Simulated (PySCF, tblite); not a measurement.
# Hf6H40O32: electronic excitations, NMR shifts, part 2 of 2

tblite 0.8.0 and PySCF 2.14.0. Atoms count from 0. Earlier steps stand in the parts before.

### 4 NMR shifts: GIAO PBE/pcSseg-1 Hf:def2-SVP

The job: settings as JSON, then the geometry in Å.

```
{"job": {"kind": "nmr", "basis": {"default": "pcSseg-1", "Hf": "def2-SVP"}, "pop": false, "xc": "PBE"}, "charge": 0, "multiplicity": 1}
Hf     1.627580     2.361546    -1.579284
Hf    -1.124942    -0.291284    -1.533515
Hf     1.577165    -2.187848    -1.602938
Hf    -1.703171     1.964861     1.627976
Hf     1.111563    -0.144360     1.017013
Hf    -0.898171    -2.793880     0.881692
O      0.444842     3.629499    -0.295378
O      1.091798     3.459898    -3.097139
O      3.649554     3.368355    -3.694420
O      3.086220     3.561249    -1.112577
O     -0.548644     0.806826     0.776765
O      2.045774     1.356803     0.174330
O     -0.212490     1.466143    -1.774425
O      2.736319     1.078832    -2.560025
O     -3.484904     1.223153     1.363559
O     -2.782845     0.953204    -1.228970
O     -1.892997    -0.887460    -3.243804
O     -2.318130    -1.771049    -0.738459
O      0.231560    -1.299237    -0.391571
O      0.737698    -0.702282    -2.862418
O     -0.266759    -3.886440    -0.816091
O      2.021125    -3.014173     0.557085
O     -0.100753    -3.112243    -3.242690
O      2.525838    -3.770096    -2.093094
O      3.269545    -1.359334    -3.279844
O      2.883508    -0.926535    -0.707441
O     -2.061913     3.202871    -0.033665
O     -2.740536     3.753067     2.627263
O     -4.097837     1.944487     3.854258
O     -0.058026     3.223323     2.179301
O     -1.575356     1.314873     3.429351
O      0.282267    -1.541708     2.350533
O      1.245134     1.003281     2.761569
O      2.908826    -1.100722     1.997292
O     -2.580663    -3.814316     1.058794
O     -1.858374    -3.148285     3.443130
O     -2.366872    -1.033125     1.927222
O     -0.122417    -4.284215     1.865619
H     -2.476124    -3.528142     2.772258
H     -1.104541    -3.766419     3.426811
H      3.096412    -0.376063    -3.033293
H      3.561218    -1.354553    -4.199071
H     -2.540758    -1.245523     2.860113
H     -2.934216    -0.221303     1.692757
H     -1.105032     3.467639    -0.295607
H     -2.302010     2.470002    -0.666317
H     -3.409118     3.251025     3.190712
H     -2.164247     4.223160     3.247991
H      2.666656    -1.934762     1.392933
H      2.733956    -1.419254     2.898676
H     -0.776031    -2.418649    -3.437669
H     -0.454017    -3.617505    -2.461253
H     -3.254902     1.509177     4.083849
H     -4.390760     1.525180     3.029222
H      0.522186     2.441893     2.433959
H      0.282956     3.473391     1.246666
H      3.871772     3.721506    -2.815216
H      2.709822     3.624915    -3.804012
H     -2.783338    -1.243448    -3.117780
H      3.309362     1.628955    -3.123705
H      0.814549    -4.107257     1.698696
H      2.659549    -3.737769     0.520594
H      2.455101    -3.991069    -3.029416
H     -2.345652    -4.740418     0.914241
H      0.471285     2.940794    -3.626653
H      3.471409     3.237378    -0.288268
H      2.143323     1.259436     3.018587
H     -3.386293     1.108041    -1.968929
H      0.734617    -0.636444    -3.830990
H     -3.518090     1.090200     0.398376
H     -3.240721    -1.741084    -0.446574
H      0.134131    -4.736992    -0.590295
H      0.675562     4.543021    -0.507780
H     -0.008368     1.279609    -0.827223
H     -0.168364    -1.260432     3.164068
H      2.218336     0.702559    -0.525293
H      3.834932    -1.019243    -0.857808
H     -0.658716     1.014695     3.486696
```

With the program's defaults for keys left out, this is: GIAO PBE/pcSseg-1 Hf:def2-SVP NMR shielding, scalar relativity only through core potentials, gas phase.

Standard output:

```text
start: PBE on a coarse grid of 277990 points
cycle   1  E = -2688.4092488976  dE = -4.387e+01  |g| = 9.044e+00  |ddm| = 2.169e+01
cycle   2  E = -1666.8163451253  dE =  1.022e+03  |g| = 4.677e+01  |ddm| = 1.775e+03
cycle   3  E = -2429.1878847701  dE = -7.624e+02  |g| = 2.666e+01  |ddm| = 1.297e+03
cycle   4  E = -2688.5528254491  dE = -2.594e+02  |g| = 9.028e+00  |ddm| = 5.729e+02
cycle   5  E = -2488.0927445252  dE =  2.005e+02  |g| = 2.256e+01  |ddm| = 1.841e+02
cycle   6  E = -2710.7969522196  dE = -2.227e+02  |g| = 5.531e+00  |ddm| = 1.842e+02
cycle   7  E = -2694.5929313477  dE =  1.620e+01  |g| = 7.665e+00  |ddm| = 1.191e+01
cycle   8  E = -2717.1102220557  dE = -2.252e+01  |g| = 2.566e+00  |ddm| = 9.881e+00
cycle   9  E = -2718.1752767110  dE = -1.065e+00  |g| = 1.259e+00  |ddm| = 4.246e+00
cycle  10  E = -2718.3998115955  dE = -2.245e-01  |g| = 5.271e-01  |ddm| = 1.683e+00
cycle  11  E = -2718.4471826365  dE = -4.737e-02  |g| = 2.782e-01  |ddm| = 8.696e-01
cycle  12  E = -2718.4602673023  dE = -1.308e-02  |g| = 9.624e-02  |ddm| = 3.174e-01
cycle  13  E = -2718.4614181935  dE = -1.151e-03  |g| = 6.404e-02  |ddm| = 1.544e-01
cycle  14  E = -2718.4621521950  dE = -7.340e-04  |g| = 2.191e-02  |ddm| = 8.269e-02
cycle  15  E = -2718.4620966455  dE =  5.555e-05  |g| = 2.817e-02  |ddm| = 5.013e-02
cycle  16  E = -2718.4622493661  dE = -1.527e-04  |g| = 5.722e-03  |ddm| = 3.185e-02
final grid: 570187 points
cycle  17  E = -2718.4620095219  dE =  1.411e-05  |g| = 1.288e-02  |ddm| = 4.320e-02
cycle  18  E = -2718.4618491886  dE =  1.603e-04  |g| = 3.216e-02  |ddm| = 4.097e-02
cycle  19  E = -2718.4620387814  dE = -1.896e-04  |g| = 2.986e-03  |ddm| = 2.849e-02
cycle  20  E = -2718.4620423275  dE = -3.546e-06  |g| = 6.498e-04  |ddm| = 3.726e-03
cycle  21  E = -2718.4620381084  dE =  4.219e-06  |g| = 1.735e-04  |ddm| = 7.962e-04
cycle  22  E = -2718.4620396648  dE = -1.556e-06  |g| = 5.429e-05  |ddm| = 2.486e-04
converged SCF energy = -2718.4620396648

GIAO shielding tensors (ppm)
atom      isotropic    diamagn.    paramagn.     s11        s22        s33       span
  0 Hf         nan         nan         nan        nan        nan        nan        nan
  1 Hf         nan         nan         nan        nan        nan        nan        nan
  2 Hf         nan         nan         nan        nan        nan        nan        nan
  3 Hf         nan         nan         nan        nan        nan        nan        nan
  4 Hf         nan         nan         nan        nan        nan        nan        nan
  5 Hf         nan         nan         nan        nan        nan        nan        nan
  6 O      211.686     393.086    -181.401    175.289    217.468    242.299     67.010
  7 O      109.485     402.242    -292.756    -56.654    115.409    269.700    326.354
  8 O      259.768     395.769    -136.001    222.034    271.856    285.414     63.380
  9 O      106.272     402.936    -296.664    -52.049    100.976    269.889    321.939
 10 O      -80.546     429.387    -509.933   -223.752   -173.336    155.452    379.204
 11 O       34.489     423.742    -389.253   -100.464     49.740    154.193    254.657
 12 O       43.159     422.364    -379.204    -45.387     39.232    135.634    181.021
 13 O       99.140     398.749    -299.610     -5.743     62.601    240.561    246.304
 14 O       93.257     411.248    -317.991    -37.127     82.600    234.298    271.425
 15 O      180.999     394.566    -213.567    114.362    182.467    246.169    131.807
 16 O       62.705     396.522    -333.817   -147.567    102.780    232.903    380.470
 17 O      118.426     403.975    -285.549     15.805    139.239    200.233    184.428
 18 O      -29.932     444.613    -474.545    -70.663    -41.196     22.064     92.727
 19 O       86.741     402.936    -316.196    -14.516    123.625    151.114    165.630
 20 O      148.438     394.728    -246.290     44.201    174.250    226.864    182.663
 21 O      206.618     391.203    -184.585    173.539    218.064    228.251     54.712
 22 O      238.030     396.698    -158.668    211.345    239.008    263.739     52.394
 23 O       41.146     392.116    -350.970   -189.896     54.378    258.956    448.852
 24 O      273.416     392.516    -119.100    247.283    269.145    303.821     56.538
 25 O      104.800     399.856    -295.056    -22.538    150.109    186.829    209.367
 26 O      200.624     406.691    -206.067    167.045    195.120    239.708     72.663
 27 O      257.934     393.851    -135.917    227.854    263.043    282.906     55.052
 28 O      263.339     394.131    -130.792    241.001    267.069    281.948     40.946
 29 O      208.542     406.235    -197.693    181.494    212.830    231.301     49.808
 30 O       76.316     406.977    -330.661   -113.043     85.748    256.244    369.287
 31 O      114.414     409.197    -294.783     30.538    130.228    182.476    151.937
 32 O      158.558     397.818    -239.261     66.383    173.624    235.666    169.282
 33 O      212.640     395.475    -182.835    179.905    213.040    244.974     65.070
 34 O       89.076     390.728    -301.652    -85.122     94.530    257.819    342.941
 35 O      237.416     390.172    -152.756    204.879    232.628    274.741     69.862
 36 O      231.032     390.677    -159.645    208.125    223.479    261.492     53.366
 37 O       28.180     396.979    -368.798   -187.037     50.092    221.487    408.524
 38 H       24.380      32.470      -8.090     17.169     17.551     38.421     21.252
 39 H       26.794      33.420      -6.626     20.281     22.659     37.441     17.160
 40 H       20.708      28.517      -7.809      7.194     12.273     42.659     35.465
 41 H       30.194      32.668      -2.474     23.260     24.806     42.516     19.256
 42 H       27.353      36.060      -8.706     18.828     26.388     36.844     18.015
 43 H       20.778      36.519     -15.741      7.260     12.225     42.849     35.589
 44 H       19.131      33.851     -14.720      7.620      9.221     40.552     32.932
 45 H       22.063      37.193     -15.130     12.453     14.089     39.646     27.193
 46 H       20.849      31.334     -10.485      7.356     12.678     42.513     35.158
 47 H       28.981      31.515      -2.534     22.334     26.402     38.207     15.873
 48 H       17.276      28.494     -11.218      4.636      6.683     40.509     35.873
 49 H       28.687      35.467      -6.780     24.307     25.576     36.178     11.871
 50 H       25.577      34.293      -8.716     18.325     19.481     38.926     20.601
 51 H       23.372      33.235      -9.863     13.129     15.462     41.525     28.395
 52 H       26.105      35.366      -9.261     17.581     21.025     39.708     22.127
 53 H       27.113      35.547      -8.435     18.733     23.884     38.721     19.988
 54 H       21.406      38.049     -16.643     10.643     12.740     40.836     30.192
 55 H       19.593      34.787     -15.193      8.006      8.958     41.817     33.811
 56 H       26.821      35.187      -8.366     18.553     23.173     38.737     20.184
 57 H       25.632      34.755      -9.123     16.501     19.588     40.806     24.305
 58 H       25.449      35.942     -10.493     21.896     23.638     30.813      8.917
 59 H       23.100      35.650     -12.550     13.776     19.920     35.603     21.828
 60 H       23.344      37.738     -14.394     19.030     23.472     27.529      8.499
 61 H       29.682      35.312      -5.630     24.796     26.101     38.149     13.353
 62 H       25.532      31.628      -6.096     19.415     25.052     32.130     12.716
 63 H       26.203      31.847      -5.644     22.729     25.037     30.843      8.114
 64 H       27.443      37.404      -9.961     24.111     27.296     30.922      6.810
 65 H       27.279      37.199      -9.919     24.068     26.786     30.983      6.915
 66 H       28.066      36.759      -8.693     23.831     26.301     34.067     10.235
 67 H       28.398      36.155      -7.757     23.574     25.701     35.919     12.345
 68 H       26.865      38.571     -11.706     25.057     26.261     29.278      4.221
 69 H       23.073      38.969     -15.896     17.125     18.623     33.472     16.347
 70 H       26.848      37.731     -10.883     24.236     25.399     30.909      6.673
 71 H       27.074      33.915      -6.841     23.738     26.279     31.206      7.468
 72 H       29.096      35.900      -6.803     22.473     26.618     38.198     15.726
 73 H       26.462      50.737     -24.275     21.819     23.997     33.569     11.750
 74 H       26.097      40.633     -14.537     22.956     25.095     30.239      7.283
 75 H       24.626      43.021     -18.395     18.035     21.991     33.852     15.816
 76 H       25.911      35.152      -9.241     22.529     25.431     29.774      7.244
 77 H       24.380      41.425     -17.045     21.877     22.702     28.560      6.683
```

Run time: 81 s. Hardware: 8 threads of Intel Xeon Platinum 8488C, shared host; peak memory 5.5 GiB.

The references, computed at this level on geometries of the same kind, shield at (ppm): $^{1}$H TMS 31.64, $^{17}$O H2O 336.3. Their shielding less the atom's gives the shift. The references are single molecules in the gas phase, so shifts against H2O, NH3, PH3, H3PO4 or CFCl3 are not on the usual liquid scales and can be off by tens of ppm. Each atom is listed at this fixed geometry, with no averaging over motion; a spectrum would average atoms that exchange fast.

```tsv
atoms	σ (ppm)	δ (ppm)
H48	17.28	14.36
H44	19.13	12.51
H55	19.59	12.05
H40	20.71	10.93
H43	20.78	10.86
H46	20.85	10.79
H54	21.41	10.23
H45	22.06	9.58
H69	23.07	8.57
H59	23.10	8.54
H60	23.34	8.30
H51	23.37	8.27
H77	24.38	7.26
H38	24.38	7.26
H75	24.63	7.01
H58	25.45	6.19
H62	25.53	6.11
H50	25.58	6.06
H57	25.63	6.01
H76	25.91	5.73
H74	26.10	5.54
H52	26.10	5.54
H63	26.20	5.44
H73	26.46	5.18
H39	26.79	4.85
H56	26.82	4.82
H70	26.85	4.79
H68	26.87	4.77
H71	27.07	4.57
H53	27.11	4.53
H65	27.28	4.36
H42	27.35	4.29
H64	27.44	4.20
H66	28.07	3.57
H67	28.40	3.24
H49	28.69	2.95
H47	28.98	2.66
H72	29.10	2.54
H61	29.68	1.96
H41	30.19	1.45
```

Atoms past Kr carry core potentials, so their printed shieldings have no meaning and are left out of the table.

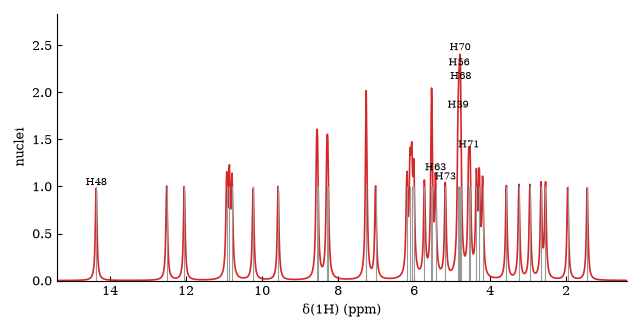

$^{1}$H lines at the computed shifts, without couplings. Lines are broadened to a width of 0.05 ppm (Lorentzian).

### 5 Results

What follows sums up all 2 parts.

| quantity | value |
| --- | --- |
| lowest singlet (PBE0/def2-SVP) | 5.81 eV (214 nm), f = 0.002 |
| brightest single state of those computed | state 4, 6.00 eV, f = 0.004 |
| lowest triplet | 5.75 eV |
| surface potential, least and greatest | -1.62 V and 2.47 V |
| $^{1}$H shifts against TMS (PBE/def2-SVP+pcSseg-1) | 14.36, 12.51, 12.05, 10.93, 10.86, 10.79, 10.23, 9.58, 8.57, 8.54, 8.30, 8.27, 7.26, 7.26 ppm and more |
| $^{17}$O shifts against H2O (PBE/def2-SVP+pcSseg-1) | 416.9, 366.3, 308.1, 301.8, 295.2, 293.2, 273.6, 260.0, 249.6, 247.2, 243.1, 237.2, 231.5, 230.0 ppm and more |

In words: The first singlet state (HOMO−1→LUMO 0.62, HOMO→LUMO 0.24) lies at 5.81 eV and is weak; of the 6 states computed, the strongest absorption comes from states 3 to 4 together at 6.00 eV. The lowest triplet lies 0.05 eV below the lowest singlet. Spin-orbit coupling, left out, mixes singlets and triplets in elements this heavy. At PBE0/def2-SVP, counted by nearest atom on the grid, the HOMO lies on O8 59 %; O9 11 %, the LUMO on Hf4 29 %; O18 9 %. Shifts at one fixed geometry are not the observed spectrum, which averages over the motion. At PBE/def2-SVP+pcSseg-1: The widest tensor belongs to O23: span 449 ppm, with a paramagnetic part of -351 ppm.
